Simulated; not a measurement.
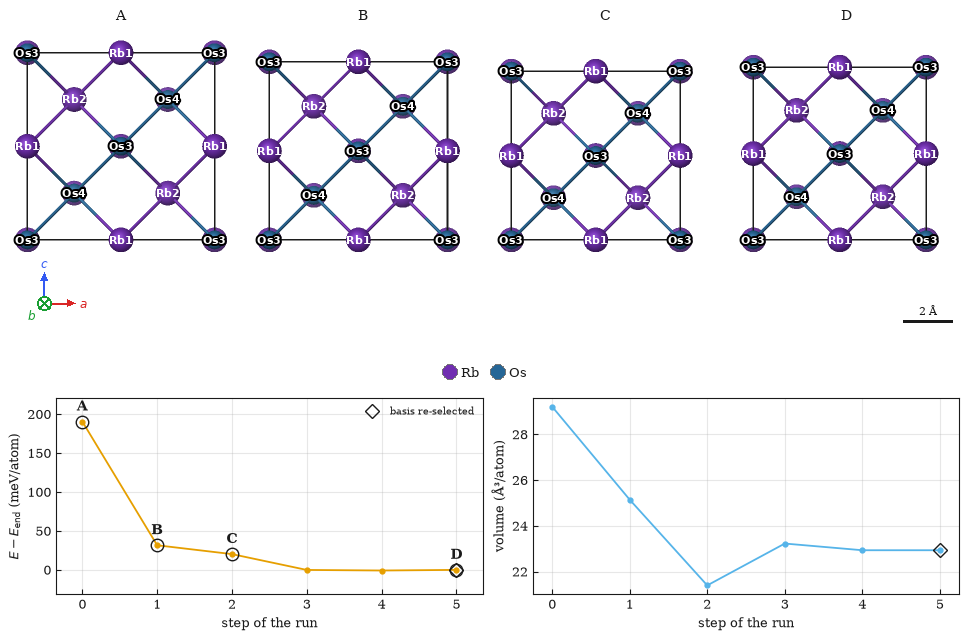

Frames of a relaxation of solid RbOs (built on the NaTl (B32)_227 type) (coarse preliminary run), marked on the history of the run. A ball-and-stick model of the conventional cell (4 times the calculation's cell), seen along the b axis. Lengths and directions refer to the drawn axes.

Case: NaTl (B32) type (Fd-3m, No. 227).

Computed with an electronic-structure code, DFT PBE, scalar-relativistic, plane waves, PAW. (plane-wave cutoff 420 eV; k-point mesh 4 × 4 × 4; occupations gaussian; smearing width 0.1 eV; no spin polarisation; cell and atoms relaxed; force threshold 0.04 eV/Å; at most 70 steps)

> What happens along the run?

Over 4 accepted moves (5 points after the start) the energy falls by 191 meV per atom. All forces vanish by symmetry, so only the cell relaxes. The pressure goes from −7.59 to −0.01 GPa. At 1 point the geometry stayed and the basis and grid were re-selected for the new cell (energy shift of 0.8 meV per atom at most each time). No atom moves by more than 0.005 Å relative to the cell. Cell: a = b = c 7.761 → 7.159 Å (−7.7 %). Volume −21.5 %. Among the contacts that change: Rb1–Os3 3.880 → 3.580 Å, Rb1–Os4 3.361 → 3.100 Å, Os3–Os4 3.361 → 3.100 Å, Rb1–Rb2 3.361 → 3.100 Å. The space group stays Fd-3m (No. 227). Energy changes below include the shifts from bases selected anew. From step 0 to 1: volume −13.9 %, energy −159 meV per atom. From step 1 to 2: volume −14.9 %, energy −11.4 meV per atom. From step 2 to 5: volume +7.2 %, energy −20.3 meV per atom.

```
step  E − E(0), meV/atom  pressure, GPa  volume, Å³/atom                      note
   0                0.00          -7.59           29.214                          
   1             -158.88          -4.24           25.146                          
   2             -170.23           4.75           21.399                          
   3             -190.57          -0.73           23.229                          
   4             -191.29          -0.01           22.936                          
   5             -190.50          -0.01           22.936  same geometry, new basis
```

Run time: the PBE cell relaxation behind this (4 atoms in its input) needed 11 s (wall time) on one thread of Arm Neoverse V1, with a peak memory of 0.36 GiB. The command was `dft run input.yaml --threads 1 --pin off --max-ram 2560MiB --backend cpu --events-out ev --progress --plain --runs-dir out`. The host was shared, so the time is rough. The program was a development build.
